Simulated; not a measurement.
## Debugging a many-body input for YAs (honeycomb monolayer)

Aim: the G0W0 gap of YAs (honeycomb monolayer). The first input has a fault.

Main program and level: unnamed code; G0W0 on PBE, plane waves, PAW.

### Step 1. Starting point

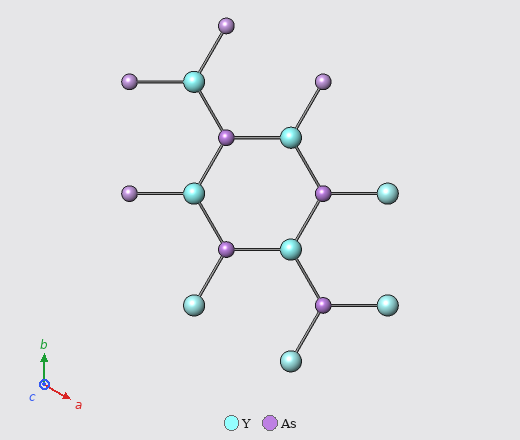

The cell as given, from above (yttrium teal, arsenic purple). 2×2×1 cells are drawn. Some periodic images of atoms are drawn too.

The cell holds 2 atoms: 1 Y and 1 As. Its edges and angles: a = 4.699 Å, b = 4.699 Å, c = 23.200 Å, α = 90.0°, β = 90.0°, γ = 120.0°. Vacuum lies along c.

Coordinates:

```
Y As
1.0
     4.69854    0.00000    0.00000
    -2.34927    4.06905    0.00000
     0.00000    0.00000   23.20000
Y As
1 1
Direct
  0.33333 0.66667 0.49997
  0.66667 0.33333 0.50003
```

The structure was relaxed with PBE. The runs that relaxed it are not among those shown. The default PAW set here is soft_2. Its files were made with PBE. The Coulomb interaction is cut off across the vacuum.

### Step 2. First try

input.yaml reads:

```yaml
crystal:
  lattice:
    - [4.6985374882, 0.0, 0.0]
    - [-2.3492687441, 4.0690528254, 0.0]
    - [0.0, 0.0, 23.2]
  atoms:
    - { symbol: "Y", position: [0.3333333333, 0.6666666667, 0.4999703186] }
    - { symbol: As, position: [0.6666666667, 0.3333333333, 0.5000296814] }
  periodic: [true, true, false]
kpoints:
  mp_grid: { grid: [3, 3, 1] }
hamiltonian:
  xc: pbe
scf:
  occupations: { method: fixed }
gw:
  n_empty_bands: 4
  ecut_chi: 60
  qp_bands: [v1, c9]
  qp_kpoints: band_edges
  screening: { model: contour_deformation }
```

On the command line:

```bash
> dft run input.yaml --threads 8 --pin off --max-ram 13824MiB --backend cpu --events-out ev --progress --plain --runs-dir out
```

Numbers of over 12 decimals in the logs are rounded to 6 here.

The program printed:

```text
Error: invalid value for `gw.qp_bands`: [v1, c9] must end among the 17 bands that are solved (gw.n_empty_bands), of which c4 is the highest
```

Run time: 0.06 s. Hardware: 8 threads of Arm Neoverse V1, shared host; peak memory 0.096 GiB.

**Diagnosis.**

The program refused the input before any cycle.

The program's message: “Error: invalid value for `gw.qp_bands`: [v1, c9] must end among the 17 bands that are solved (gw.n_empty_bands), of which c4 is the highest”

The fault: window above the summed bands. Levels can be corrected only among the bands that are solved.

### Step 3. A better input

G0W0 replaces the xc potential by the self-energy, built once from these orbitals. Only a window of levels is corrected, while the sums run over the empty bands that the input names.

Changes to input.yaml since step 2:

```diff
@@ -16,5 +16,5 @@
 gw:
-  n_empty_bands: 4
-  ecut_chi: 60
-  qp_bands: [v1, c9]
+  n_empty_bands: 274
+  ecut_chi: 42.0
+  qp_bands: [v2, c2]
   qp_kpoints: band_edges
```

The program printed:

```text
[...]
Crystal: 2 atoms, lattice volume = 443.551 Å³
Basis set: ecut = 420 eV, 8675 PW (Γ)
Bands: 17, of which v1, the nominal top of the filled ones, is band 13 counted from 1 (12 counted from 0)
Symmetry: 6 space group operations
[...]
k-points: 3 of 9 (time reversal used)
[...]
SCF iter   1: F=—  HF=-8705.593686 eV  |F-HF|=—  |Δ(HF+E_count)|=         —  Δρ=1.03e-3  dr2=5.47e-3  ethr=1.77e-3  ⟨swp⟩=5.7  Hψ=256  notcnv=0  defer=6
[...]
SCF iter   6: F=-8705.593652 eV  HF=-8705.593652 eV  |F-HF|=6.47e-8  |Δ(HF+E_count)|=   2.15e-7  Δρ=1.96e-6  dr2=1.81e-8  ethr=3.85e-10  ⟨swp⟩=9.0  Hψ=262  notcnv=0
SCF 1 converged in 6 iterations: F = -8705.593652 eV  dr2 = 1.81e-8
[...]
NSCF: frozen V_eff on 3 k-points
G₀W₀ screening: q 1/3
[... further progress lines ...]
[...]
SCF converged after 6 iterations
Free energy (F): -8705.593652 eV
[...]
ik  band        ε_KS         Σx   Σc(E_QP)       V_xc       Z   E_QP_lin       E_QP  E_QP is
     0    12     -5.5276   -15.8060     1.8441   -13.3796  0.6999    -6.1264    -6.1099  root
     0    13     -4.7372   -12.1395     1.3500    -9.8917  0.7366    -5.6654    -5.6351  root
     0    14     -2.8243    -3.7743    -3.2027    -7.6319  0.7607    -2.1535    -2.1695  root
     0    15     -1.5033    -7.8074    -4.6307   -13.5671  0.6926    -0.2901    -0.3742  root
     1    12     -4.8491   -12.8273     1.2002   -10.8445  0.7246    -5.6549    -5.6316  root
     1    13     -4.8256   -15.8946     1.5652   -13.7490  0.7229    -5.4178    -5.4060  root
     1    14     -2.2473    -4.8299    -3.9271    -9.6052  0.7272    -1.3623    -1.3991  root
     1    15     -1.7314    -7.5846    -4.3697   -13.0694  0.7037    -0.5417    -0.6164  root
     2    12     -4.8670   -14.4527     1.6935   -11.9278  0.7335    -5.7242    -5.6983  root
     2    13     -4.8406   -13.2245     1.1683   -11.3172  0.7208    -5.6001    -5.5795  root
     2    14     -2.4643    -8.7910    -3.3142   -13.2353  0.7364    -1.2876    -1.3342  root
     2    15     -2.4011    -6.5930    -3.6665   -11.2512  0.7317    -1.3693    -1.4093  root
[key lines of the parts left out:]
Fermi energy:    -4.737212 eV
```

The job ended after 21 s (8 threads; peak memory 2.3 GiB).

Reading the cycles: dr2 is the Hartree energy of the density residual (eV), the measure of convergence; HF is the Harris–Foulkes estimate of the energy, which meets the free energy F at convergence.

Numbers from this step:

| Quantity | Value |
| --- | --- |
| bands summed | 287 |
| plane waves in the screening matrix | 295 |
| q-points in the mesh | 9 |
| G0W0 gap on the mesh | 3.237 eV |
| k of the valence top | 0, 0.3333, 0 |
| k of the conduction bottom | 0, 0, 0 |
| starting gap on the mesh | 1.913 eV |
| Z at the valence top | 0.7229 |
| Z at the conduction bottom | 0.7607 |
| least direct G0W0 gap on the computed points | 3.466 eV |

The gap on the mesh goes from 1.91 eV to 3.24 eV, a correction of +1.32 eV, though a band edge has moved to another state.

### Step 4. Summary of results

```
first try  : refused after 0.06 s
better run : G0W0 gap on the mesh 3.24 eV (3×3×1 mesh, 274 empty bands, screening to 42 eV)
```

**Reading.** The second run differs in: empty bands, screening cutoff (eV) and levels asked. Bands and cutoff are finite, so the gap is not at the basis limit. The miss can reach some tenths of an eV and take either sign; the mesh is an error of its own. The mesh in the plane is coarse for a sheet; gap and any exciton binding can still move on denser ones. The many-body steps are scalar-relativistic: spin-orbit coupling is not in them.

[Paths, hosts, dates, memory and timing lines, banners, echoed tables and standing remarks are left out of the program output.]

[Logs are printed without paths, hosts, clocks, repeated set-up lines and the standing remarks that a program may print on its own settings, such as how far it seeks lower states.]

[Runs of the session that timed out or met a known fault of the program may be left out.]

[Cells called generated may have been cut or substituted from an entry of the Crystallography Open Database or the Materials Project.]

[Hosts, paths, dates, database ids (printed as entryN), source tags and the programs' standing remarks are cut or masked in the printed files.]
